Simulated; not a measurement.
**TbTi3, from a guessed structure to a relaxed one**

Starting from a made-up structure for TbTi3, the aim is the relaxed cell, its shortest contacts and, where a second run follows, its electronic structure.

Main program and level: unnamed code; DFT, PBEsol, plane-wave PAW, default files, scalar-relativistic, ferromagnetic start, cell and ions relaxed at zero pressure, in the first sound run; inputs show where later runs differ.

In doubt: a part-filled 4f shell, where there is one, can sit in one of many states, so energies may not be the lowest and differences between runs may mislead; derivatives with an open 4f shell can jump between states, which bears on forces and vibrations.

## (1) Set-up

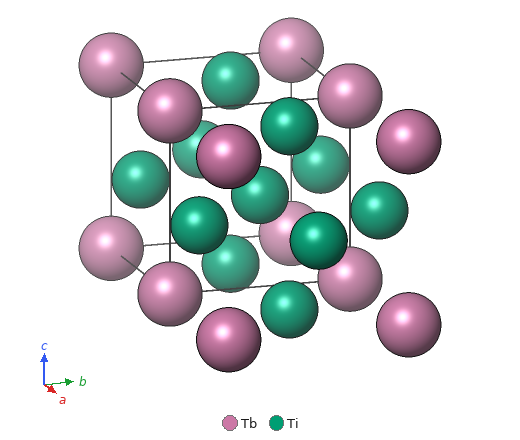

The starting structure, seen slightly off an axis (terbium pink, titanium teal). 2×1×1 cells are drawn. Some periodic images of atoms are drawn too.

## (2) Relaxing cell and atoms

The guessed cell has no reason to be at equilibrium. It is relaxed with the atoms, within the space group of the guess.

The input, input.yaml:

```yaml
crystal:
  lattice:
    - [4.215, 0.0, 0.0]
    - [0.0, 4.215, 0.0]
    - [0.0, 0.0, 4.215]
  atoms:
    - { symbol: Tb, position: [0.0, 0.0, 0.0], spin: 6.0 }
    - { symbol: Ti, position: [0.5, 0.5, 0.0], spin: 1.0 }
    - { symbol: Ti, position: [0.5, 0.0, 0.5], spin: 1.0 }
    - { symbol: Ti, position: [0.0, 0.5, 0.5], spin: 1.0 }
magnetization:
  spin_polarized: true
kpoints:
  mp_grid: { grid: [6, 6, 6] }
scf:
  occupations: { method: fermi_dirac, width: 0.05 }
hamiltonian:
  xc: pbesol
  pseudopotentials: { kind: paw }
relax:
  f_tol: 0.015
  max_steps: 70
  cell: {}
output:
  forces: true
  stress: true
```

On the command line:

```sh
dft run input.yaml --threads 4 --pin off --max-ram 10240MiB --backend cpu --events-out ev --progress --plain --runs-dir out
```

Numbers of over 12 decimals in the logs are rounded to 6 here.

The program printed:

```text
Engine: dft, x86_64-unknown-linux-gnu
Pseudopotentials: kind: paw
Pseudopotential: Tb, paw, valence charge 19, recommended cutoff 420 eV (normal), Tb.paw
Pseudopotential: Ti, paw, valence charge 12, recommended cutoff 420 eV (normal), Ti.paw
Functional definition: PBEsol
  exchange = pbesol_x
  correlation = pbesol_c
Crystal: 4 atoms, lattice volume = 74.885 Å³
Basis set: ecut = 420 eV, 1419 PW (Γ), exchange–correlation on 60×60×60 points (8 copies of the dense FFT grid, shifted against one another)
Bands: 39, of which v1, the nominal top of the filled ones, is band 28 counted from 1 (27 counted from 0)
Symmetry: 48 space group operations
Space group: Pm-3m (ITA 221), of the structure as read, at distance tolerance 4.2e-5 Å
Magnetic group: BNS 221.92 (UNI 1594), of the structure as read, at distance tolerance 4.2e-5 Å
k-points: 20 of 216
Non-local potential: Tb, projectors of the file, l = 0: 3, l = 1: 2, l = 2: 2, l = 3: 3
Non-local potential: Ti, projectors of the file, l = 0: 3, l = 1: 2, l = 2: 3, l = 3: 1
PAW form: soft (Blöchl's): semilocal exchange-correlation on the pseudo side does not see the compensation charge
PAW frozen core: Tb, regenerated for the run's functional, and the local potential with it (the file was generated under x = pbe(κ = 0.804, μ = 0.219515), c = pbe(β = 0.066725))
PAW frozen core: Ti, regenerated for the run's functional, and the local potential with it (the file was generated under x = pbe(κ = 0.804, μ = 0.219515), c = pbe(β = 0.066725))
PAW one-centre angular grid: Tb, 590 points (default); XC on 64 Gauss nodes
PAW one-centre angular grid: Ti, 590 points (default); XC on 64 Gauss nodes
Initial density: superposition of atomic densities (chi_scale 0.1, normalization cell)
Starting moments: Σ|m| = 9 μB on 4 of 4 sites
Initial wavefunctions: pseudopotential atomic-orbital guess
Functional: x = pbesol(κ = 0.804, μ = 0.123457), c = pbesol(β = 0.046)
SCF iter   1: F=—  HF=-17258.164519 eV  |F-HF|=—  |Δ(HF+E_count)|=         —  Δρ=4.97e-2 (↑4.97e-2 ↓3.51e-2)  dr2=3.30e0  dr2_m=4.70e-1  M=7.929 μB ∫|m|=7.929 μB  β_m=0.30  ethr=3.10e-3  ⟨swp⟩=5.4  Hψ=5688  notcnv=0
Mixer restart at iter 1: flushing history
preconditioner: auto → Kerker (q_TF=auto, 2.592 Å⁻¹)  [metal: Δε(μ)=0.027 eV  Ē_g=7.423 eV  σ=0.050 eV  W_gap=0.13  n_scr=26 (ndim 8)  ℏωp=23.1 eV  f_vac=0.000  D(μ)=9.87/eV (n_scr^D=146)]
spin=Collinear: Kerker preconditioning applied to the charge; magnetization (m = ρ↑ − ρ↓) channel mixes plain (no charge-response kernel on spin).
SCF iter   2: F=—  HF=-17257.460579 eV  |F-HF|=—  |Δ(HF+E_count)|=   7.04e-1  Δρ=3.07e-2 (↑3.07e-2 ↓2.69e-2)  dr2=1.13e0  dr2_m=3.02e-1  M=7.837 μB ∫|m|=7.837 μB  β_m=0.56  ethr=3.10e-3  ⟨swp⟩=2.5  Hψ=2761  notcnv=0  defer=38
SCF iter   3: F=—  HF=-17257.633689 eV  |F-HF|=—  |Δ(HF+E_count)|=   1.73e-1  Δρ=2.10e-2 (↑6.36e-3 ↓2.10e-2)  dr2=4.81e-1  dr2_m=8.03e-2  M=7.495 μB ∫|m|=7.495 μB  β_m=0.66  ethr=2.06e-3  ⟨swp⟩=2.5  Hψ=2676  notcnv=0  defer=38
SCF iter   4: F=—  HF=-17257.944358 eV  |F-HF|=—  |Δ(HF+E_count)|=   3.11e-1  Δρ=9.01e-3 (↑8.33e-3 ↓9.01e-3)  dr2=3.39e-2  dr2_m=4.75e-2  M=7.265 μB ∫|m|=7.265 μB  β_m=0.81  ethr=8.74e-4  ⟨swp⟩=3.1  Hψ=3580  notcnv=0  defer=25
SCF iter   5: F=—  HF=-17258.021992 eV  |F-HF|=—  |Δ(HF+E_count)|=         —  Δρ=7.44e-3 (↑7.44e-3 ↓6.40e-3)  dr2=4.80e-3  dr2_m=3.11e-2  M=6.542 μB ∫|m|=6.546 μB  β_m=0.81  ethr=6.16e-5  ⟨swp⟩=3.0  Hψ=3441  notcnv=0  defer=24
Mixer restart at iter 5: flushing history
SCF iter   6: F=—  HF=-17258.047274 eV  |F-HF|=—  |Δ(HF+E_count)|=   2.53e-2  Δρ=4.49e-3 (↑4.49e-3 ↓3.68e-3)  dr2=3.85e-3  dr2_m=1.07e-2  M=6.328 μB ∫|m|=6.364 μB  β_m=0.91  ethr=8.73e-6  ⟨swp⟩=2.1  Hψ=3011  notcnv=0  defer=22
SCF iter   7: F=—  HF=-17258.052073 eV  |F-HF|=—  |Δ(HF+E_count)|=   4.80e-3  Δρ=2.77e-3 (↑2.24e-3 ↓2.77e-3)  dr2=6.33e-3  dr2_m=2.77e-3  M=6.175 μB ∫|m|=6.298 μB  β_m=0.86  ethr=7.01e-6  ⟨swp⟩=2.4  Hψ=3205  notcnv=0  defer=20
SCF iter   8: F=—  HF=-17258.050162 eV  |F-HF|=—  |Δ(HF+E_count)|=   1.91e-3  Δρ=3.97e-4 (↑3.53e-4 ↓3.97e-4)  dr2=1.32e-4  dr2_m=7.84e-5  M=6.037 μB ∫|m|=6.325 μB  β_m=0.93  ethr=7.01e-6  ⟨swp⟩=2.1  Hψ=3042  notcnv=0  defer=18
SCF iter   9: F=—  HF=-17258.050467 eV  |F-HF|=—  |Δ(HF+E_count)|=   3.05e-4  Δρ=3.05e-4 (↑1.56e-4 ↓3.05e-4)  dr2=1.68e-4  dr2_m=1.58e-5  M=6.011 μB ∫|m|=6.333 μB  β_m=0.96  ethr=2.41e-7  ⟨swp⟩=2.1  Hψ=2716  notcnv=0  defer=16
SCF iter  10: F=—  HF=-17258.050473 eV  |F-HF|=—  |Δ(HF+E_count)|=   5.43e-6  Δρ=1.49e-4 (↑1.49e-4 ↓1.43e-4)  dr2=6.17e-5  dr2_m=2.64e-7  M=5.996 μB ∫|m|=6.338 μB  β_m=0.80  ethr=2.41e-7  ⟨swp⟩=2.1  Hψ=2571  notcnv=0  defer=16
SCF iter  11: F=—  HF=-17258.050486 eV  |F-HF|=—  |Δ(HF+E_count)|=   1.34e-5  Δρ=2.27e-5 (↑2.27e-5 ↓2.15e-5)  dr2=3.29e-7  dr2_m=2.63e-7  M=5.996 μB ∫|m|=6.338 μB  β_m=0.90  ethr=1.12e-7  ⟨swp⟩=2.0  Hψ=2528  notcnv=0  defer=16
SCF iter  12: F=—  HF=-17258.050487 eV  |F-HF|=—  |Δ(HF+E_count)|=   8.56e-7  Δρ=1.12e-5 (↑8.75e-6 ↓1.12e-5)  dr2=5.75e-8  dr2_m=4.95e-8  M=5.995 μB ∫|m|=6.337 μB  β_m=0.95  ethr=5.98e-10  ⟨swp⟩=2.0  Hψ=2788  notcnv=0  defer=16
SCF iter  13: F=—  HF=-17258.050487 eV  |F-HF|=—  |Δ(HF+E_count)|=   1.34e-7  Δρ=5.33e-6 (↑2.94e-6 ↓5.33e-6)  dr2=1.26e-8  dr2_m=9.22e-9  M=5.994 μB ∫|m|=6.338 μB  β_m=0.98  ethr=1.04e-10  ⟨swp⟩=2.0  Hψ=2608  notcnv=0  defer=16
SCF iter  14: F=—  HF=-17258.050487 eV  |F-HF|=—  |Δ(HF+E_count)|=   4.81e-8  Δρ=1.74e-6 (↑1.32e-6 ↓1.74e-6)  dr2=1.91e-9  dr2_m=1.15e-9  M=5.994 μB ∫|m|=6.337 μB  β_m=0.99  ethr=2.30e-11  ⟨swp⟩=2.1  Hψ=2688  notcnv=0  defer=16
SCF iter  15: F=-17258.050487 eV  HF=-17258.050487 eV  |F-HF|=8.02e-8  |Δ(HF+E_count)|=   6.43e-9  Δρ=1.00e-5 (↑1.17e-6 ↓1.00e-5)  dr2=7.91e-8  dr2_m=1.74e-8  M=5.994 μB ∫|m|=6.337 μB  ethr=3.47e-12  ⟨swp⟩=2.0  Hψ=5278  notcnv=0
SCF 1 converged in 15 iterations: F = -17258.050487 eV  dr2 = 7.91e-8
  greatest PAW one-centre occupation: 0.999 electrons in one spin orbital (limit 2), on the Ti atom at site 3 (counted from 0), in its partial waves of l = 0
relax step   1: F+E_penalty+E_count = -17258.05048704 eV  Δ(F+E_penalty+E_count) = +0.000e0 eV  max|allowed force component| = 1.512e-28 eV/Å  Δτ_max = 0.0000 Å  P = +0.514 GPa  Ω = 74.885 Å³  (15 SCF iters, dr2 threshold 1.00e-7 eV, accepted)
Crystal: 4 atoms, lattice volume = 75.761 Å³
Initial density: handed on by an earlier stage of this run
Starting moments: Σ|m| = 9 μB on 4 of 4 sites; this step starts from the density that it was given
Initial wavefunctions: those handed on with the density
[...]
SCF iter   4: F=—  HF=-17258.051102 eV  |F-HF|=—  |Δ(HF+E_count)|=   1.49e-5  Δρ=6.99e-5 (↑6.99e-5 ↓6.30e-5)  dr2=1.05e-6  dr2_m=2.57e-6  M=5.998 μB ∫|m|=6.338 μB  β_m=0.69  ethr=6.51e-8  ⟨swp⟩=2.0  Hψ=2403  notcnv=0
SCF iter   5: F=—  HF=-17258.051103 eV  |F-HF|=—  |Δ(HF+E_count)|=   1.85e-6  Δρ=4.17e-5 (↑3.27e-5 ↓4.17e-5)  dr2=3.29e-7  dr2_m=8.39e-7  M=5.996 μB ∫|m|=6.339 μB  β_m=0.84  ethr=1.90e-9  ⟨swp⟩=2.5  Hψ=3043  notcnv=0
SCF iter   6: F=—  HF=-17258.051105 eV  |F-HF|=—  |Δ(HF+E_count)|=   1.57e-6  Δρ=2.25e-5 (↑1.80e-5 ↓2.25e-5)  dr2=2.71e-7  dr2_m=2.22e-7  M=5.993 μB ∫|m|=6.339 μB  β_m=0.92  ethr=5.99e-10  ⟨swp⟩=2.0  Hψ=2656  notcnv=0
SCF iter   7: F=—  HF=-17258.051106 eV  |F-HF|=—  |Δ(HF+E_count)|=   7.62e-7  Δρ=7.69e-6 (↑5.03e-6 ↓7.69e-6)  dr2=6.38e-8  dr2_m=1.87e-8  M=5.992 μB ∫|m|=6.339 μB  β_m=0.96  ethr=4.93e-10  ⟨swp⟩=2.4  Hψ=2713  notcnv=0
SCF iter   8: F=—  HF=-17258.051106 eV  |F-HF|=—  |Δ(HF+E_count)|=   7.20e-8  Δρ=1.92e-6 (↑1.33e-6 ↓1.92e-6)  dr2=7.58e-9  dr2_m=2.51e-10  M=5.991 μB ∫|m|=6.339 μB  β_m=0.96  ethr=1.16e-10  ⟨swp⟩=2.0  Hψ=2658  notcnv=0
SCF iter   9: F=—  HF=-17258.051106 eV  |F-HF|=—  |Δ(HF+E_count)|=   2.54e-9  Δρ=1.14e-6 (↑4.90e-7 ↓1.14e-6)  dr2=1.22e-9  dr2_m=2.78e-10  M=5.991 μB ∫|m|=6.339 μB  β_m=0.98  ethr=1.38e-11  ⟨swp⟩=2.9  Hψ=2832  notcnv=0
SCF iter  10: F=-17258.051106 eV  HF=-17258.051106 eV  |F-HF|=2.62e-8  |Δ(HF+E_count)|=   2.73e-9  Δρ=5.80e-6 (↑4.97e-7 ↓5.80e-6)  dr2=2.58e-8  dr2_m=5.86e-9  M=5.991 μB ∫|m|=6.339 μB  ethr=2.21e-12  ⟨swp⟩=1.2  Hψ=4449  notcnv=0
SCF 3 converged in 10 iterations: F = -17258.051106 eV  dr2 = 2.58e-8
relax step   3: F+E_penalty+E_count = -17258.05110584 eV  Δ(F+E_penalty+E_count) = -7.331e-4 eV  max|allowed force component| = 1.841e-30 eV/Å  Δτ_max = 0.0000 Å  P = -0.003 GPa  Ω = 75.336 Å³  energy of the carried Pulay correction = -9.706e-5 eV  (10 SCF iters, dr2 threshold 4.00e-7 eV, accepted)
Initial wavefunctions: pseudopotential atomic-orbital guess (no wavefunctions were taken with the density)
iter 1 solved again at ethr=2.40e-8 eV; its pass at ethr=3.10e-3 eV (dr2=1.32e-5 eV) is discarded
SCF iter   1: F=—  HF=-17258.051193 eV  |F-HF|=—  |Δ(HF+E_count)|=         —  Δρ=6.40e-6 (↑2.22e-6 ↓6.40e-6)  dr2=4.97e-9  dr2_m=1.02e-8  M=5.991 μB ∫|m|=6.339 μB  β_m=0.65  ethr=2.40e-8  ⟨swp⟩=4.3  Hψ=11046  notcnv=0
preconditioner: auto → Kerker (q_TF=auto, 2.589 Å⁻¹)  [metal: Δε(μ)=0.013 eV  Ē_g=7.310 eV  σ=0.050 eV  W_gap=0.07  n_scr=26 (ndim 8)  ℏωp=23.0 eV  f_vac=0.000  D(μ)=11.34/eV (n_scr^D=178)]
spin=Collinear: Kerker preconditioning applied to the charge; magnetization (m = ρ↑ − ρ↓) channel mixes plain (no charge-response kernel on spin).
SCF iter   2: F=—  HF=-17258.051195 eV  |F-HF|=—  |Δ(HF+E_count)|=   1.51e-6  Δρ=2.29e-6 (↑8.11e-7 ↓2.29e-6)  dr2=5.10e-10  dr2_m=1.29e-9  M=5.991 μB ∫|m|=6.339 μB  β_m=0.63  ethr=9.03e-12  ⟨swp⟩=3.1  Hψ=3740  notcnv=0
SCF iter   3: F=—  HF=-17258.051195 eV  |F-HF|=—  |Δ(HF+E_count)|=   3.20e-9  Δρ=3.84e-7 (↑2.19e-7 ↓3.84e-7)  dr2=8.60e-11  dr2_m=3.89e-11  M=5.991 μB ∫|m|=6.339 μB  β_m=0.67  ethr=1.00e-12  ⟨swp⟩=2.0  Hψ=2680  notcnv=0
SCF iter   4: F=—  HF=-17258.051195 eV  |F-HF|=—  |Δ(HF+E_count)|=  2.98e-10  Δρ=4.41e-7 (↑1.39e-7 ↓4.41e-7)  dr2=3.33e-10  dr2_m=2.00e-11  M=5.991 μB ∫|m|=6.339 μB  β_m=0.77  ethr=1.00e-12  ⟨swp⟩=2.0  Hψ=2154  notcnv=0
SCF iter   5: F=—  HF=-17258.051195 eV  |F-HF|=—  |Δ(HF+E_count)|=  2.47e-10  Δρ=2.07e-7 (↑7.56e-8 ↓2.07e-7)  dr2=4.92e-11  dr2_m=1.13e-11  M=5.991 μB ∫|m|=6.339 μB  β_m=0.88  ethr=1.00e-12  ⟨swp⟩=2.0  Hψ=2164  notcnv=0
SCF iter   6: F=—  HF=-17258.051195 eV  |F-HF|=—  |Δ(HF+E_count)|=  2.18e-11  Δρ=9.14e-8 (↑9.14e-8 ↓4.40e-8)  dr2=1.74e-11  dr2_m=7.75e-13  M=5.991 μB ∫|m|=6.339 μB  β_m=0.94  ethr=1.00e-12  ⟨swp⟩=2.0  Hψ=2117  notcnv=0
SCF iter   7: F=—  HF=-17258.051195 eV  |F-HF|=—  |Δ(HF+E_count)|=  5.82e-11  Δρ=1.74e-7 (↑4.84e-8 ↓1.74e-7)  dr2=4.60e-11  dr2_m=3.97e-12  M=5.991 μB ∫|m|=6.339 μB  β_m=0.97  ethr=1.00e-12  ⟨swp⟩=1.1  Hψ=1571  notcnv=0
SCF iter   8: F=—  HF=-17258.051195 eV  |F-HF|=—  |Δ(HF+E_count)|=  7.28e-12  Δρ=1.13e-8 (↑7.60e-9 ↓1.13e-8)  dr2=1.61e-13  dr2_m=3.83e-14  M=5.991 μB ∫|m|=6.339 μB  β_m=0.99  ethr=1.00e-12  ⟨swp⟩=1.0  Hψ=1560  notcnv=0
SCF iter   9: F=—  HF=-17258.051195 eV  |F-HF|=—  |Δ(HF+E_count)|=    0.00e0  Δρ=3.15e-9 (↑3.15e-9 ↓2.96e-9)  dr2=5.89e-15  dr2_m=4.90e-15  M=5.991 μB ∫|m|=6.339 μB  β_m=0.99  ethr=1.00e-12  ⟨swp⟩=2.1  Hψ=4202  notcnv=0
SCF iter  10: F=-17258.051195 eV  HF=-17258.051195 eV  |F-HF|=0.00e0  |Δ(HF+E_count)|=  7.28e-12  Δρ=1.75e-8 (↑1.51e-9 ↓1.75e-8)  dr2=2.58e-13  dr2_m=5.46e-14  M=5.991 μB ∫|m|=6.339 μB  ethr=1.00e-12  ⟨swp⟩=1.0  Hψ=3280  notcnv=0
SCF 4 converged in 10 iterations: F = -17258.051195 eV  dr2 = 2.58e-13
relax step   4: F+E_penalty+E_count = -17258.05119490 eV  Δ(F+E_penalty+E_count) = -8.906e-5 eV  max|allowed force component| = 1.445e-29 eV/Å  Δτ_max = 0.0000 Å  P = -0.002 GPa  Ω = 75.336 Å³  stress off target by 2.39e-3 GPa  SCF on the basis re-selected at this cell (its energy is not comparable with the rows above)  (10 SCF iters)
basis re-selected at this cell: Δ(F+E_penalty+E_count) = -8.906e-5 eV, ΔP = +0.001 GPa vs the last step (what re-selecting the basis moved, of the pressure what is left beyond the Pulay correction that the steps carried, after the strain that the cell walked since its last selection, with what the two solves' SCF thresholds leave and, on support functions, any second-order correction that the steps lacked; it is no m [...]
SCF converged after 10 iterations
Magnetization: 5.9910 μB (30.4955 up, 24.5045 down)
Absolute magnetization: 6.3504 μB (∫|ρ↑−ρ↓|, with the PAW one-centre terms)
Spin contamination: 0.4702 ħ² per cell (⟨S²⟩ above its minimum at these occupations)
Per-site moments (μB) at R_I (Å): [(6.044728, 1.231902), (-0.041190, 1.231902), (-0.041190, 1.231902), (-0.041190, 1.231902)]
Free energy (F): -17258.051195 eV
Harris-Foulkes:  -17258.051195 eV  (|F-HF|=0.00e0)
Internal energy: -17257.956651 eV  (E = F + TS)
E sigma→0 (E₀):  -17258.003923 eV
Entropy (-TS):   -0.094544 eV (-23.636 meV/atom)
Fermi energy:    14.527044 eV
--- Per-component energies (eV) ---
  E_band       = -403.847615
  E_kinetic    = 1183.574799
  E_local      = -4929.172816  (includes V_loc(G=0)·N_el)
  E_nonlocal   = 681.676271
  E_hartree    = 2010.309617
  E_xc         = -482.981241
  E_vxc        = -575.513776  (∫ρ·V_xc dr)
  E_paw        = -9670.462371  (= ΣΔE_a)
  E_vpaw       = -785.031647  (= ΣTr[D̂ρ^β])
  E_aug_tail   = 0.000342  (compensation charges beyond the density's cutoff)
  E_ewald      = -6052.057540
  E_core_change = 1.156289  (= ΣΔE_core)
  E_smearing   = -0.094544  (= −TS)
  E_closure    = 0.000000  (closes the sum)
  Σ components = -17258.051195   (vs F -17258.051195, Δ=0.00e0)
--- Forces (eV/Å), atoms counted from 1 ---
  atom   1  Tb    -0.00000000    -0.00000000     0.00000000
  atom   2  Ti     0.00000000    -0.00000000    -0.00000000
  atom   3  Ti    -0.00000000    -0.00000000     0.00000000
  atom   4  Ti     0.00000000    -0.00000000    -0.00000000
  max |Σ_I F_I| component: 1.37e-29 eV/Å
--- Stress (GPa, compression-positive) ---
       -0.002388       0.000000      -0.000000
        0.000000      -0.002388      -0.000000
       -0.000000      -0.000000      -0.002388
  P = ⅓ Tr σ = -0.0024 GPa (-0.024 kbar)
--- Relaxed structure (3 steps of the walk, 3 accepted, 1 SCFs on fresh bases) ---
  F+E_penalty+E_count = -17258.05119490 eV   max|allowed force component| = 1.445e-29 eV/Å   (the final SCF, on the basis selected at the relaxed cell)
  cell:  # Å, volume = 75.3359 Å³
    - [4.223449, 0, 0]
    - [0, 4.223449, 0.0]
    - [0, 0.0, 4.223449]
  atoms:
    - { symbol: Tb, position: [0, 0, 0] }
    - { symbol: Ti, position: [0.5, 0.5, 0] }
    - { symbol: Ti, position: [0.5, 0, 0.5] }
    - { symbol: Ti, position: [0, 0.5, 0.5] }
```

Elapsed: 19 s, on 4 threads of Intel Xeon Platinum 8375C at 2.90GHz (Ice Lake), shared host; peak memory 0.55 GiB; 62 s of CPU time.

Relaxation path:

```
step  energy less that of the first step (eV)  largest force component (eV/Å)  pressure (GPa)  volume (Å³)
   1                                   0.0000                          0.0000            0.51        74.88
   2                                   0.0001                          0.0000           -0.48        75.76
   3                                  -0.0006                          0.0000            0.00        75.34
  4*                                  -0.0007                          0.0000            0.00        75.34
```

Relaxation steps marked * repeat the geometry before them on a plane-wave basis chosen anew for their cell, so energy and pressure can jump there.

Forces are held to the 48 operations that the run works with; a distortion that breaks them can't arise in this run.

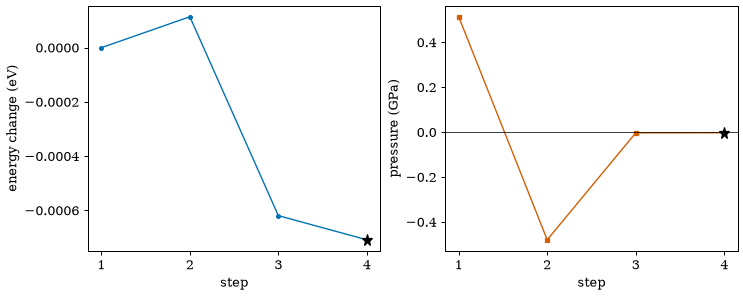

Energy and pressure along the relaxation. Stars mark steps on a basis chosen anew.

```
conventional cell, symmetrised  before  after  change
                         a (Å)   4.215  4.223  +0.2 %
                         b (Å)   4.215  4.223  +0.2 %
                         c (Å)   4.215  4.223  +0.2 %
              volume (Å³/atom)   18.72  18.83  +0.6 %
```

Final coordinates:

```cif
data_structure
_symmetry_space_group_name_H-M 'P 1'
_symmetry_Int_Tables_number 1
_cell_length_a 4.2234
_cell_length_b 4.2234
_cell_length_c 4.2234
_cell_angle_alpha 90.000
_cell_angle_beta 90.000
_cell_angle_gamma 90.000
_cell_volume 75.34
loop_
_atom_site_label
_atom_site_type_symbol
_atom_site_fract_x
_atom_site_fract_y
_atom_site_fract_z
_atom_site_occupancy
Tb1 Tb 0.00000 0.00000 0.00000 1
Ti2 Ti 0.50000 0.50000 0.00000 1
Ti3 Ti 0.50000 0.00000 0.50000 1
Ti4 Ti 0.00000 0.50000 0.50000 1
```

This step gave:

```yaml
free_energy: -17258.0512 eV
energy_at_zero_smearing: -17258.0039 eV
smearing_term_ts: 0.09454 eV
fermi_energy: 14.53 eV
magnetization: 5.991 μB
absolute_magnetization: 6.350 μB
site_moments: 6.045, -0.04119, -0.04119, -0.04119 μB
electrons: 55
symmetry_operations: 48
pressure: -0.002388 GPa
```

Site moment by atom:

```
atom  site moment (μB)
 Tb1              6.04
 Ti2             -0.04
 Ti3             -0.04
 Ti4             -0.04
```

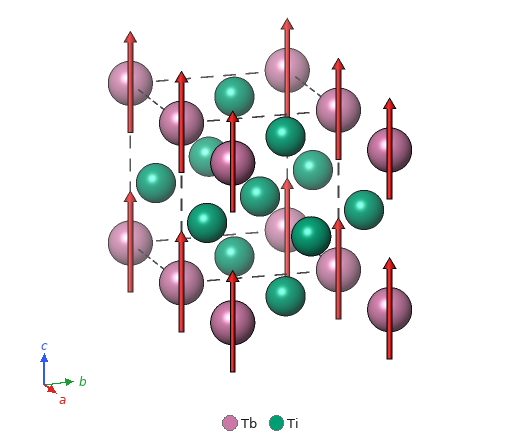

Site moment as arrows, the longest 6.04 μB. Up and down stand for the sign. Arrows give size and sign along the axis of quantisation, drawn up and down the page. 2×1×1 cells are drawn. Some periodic images of atoms are drawn too.

Shortest distances by pair of elements, guess and relaxed (not always the same contact):

```
 pair  guess (Å)  relaxed (Å)
Tb–Ti      2.980        2.986
Ti–Ti      2.980        2.986
Tb–Tb      4.215        4.223
```

(Part 1 of 2 ends here.)

[Logs are printed without paths, hosts, clocks, repeated set-up lines and the standing remarks that a program may print on its own settings, such as how far it seeks lower states.]

[Hosts, paths, dates, database ids (printed as entryN), source tags and the programs' standing remarks are cut or masked in the printed files.]
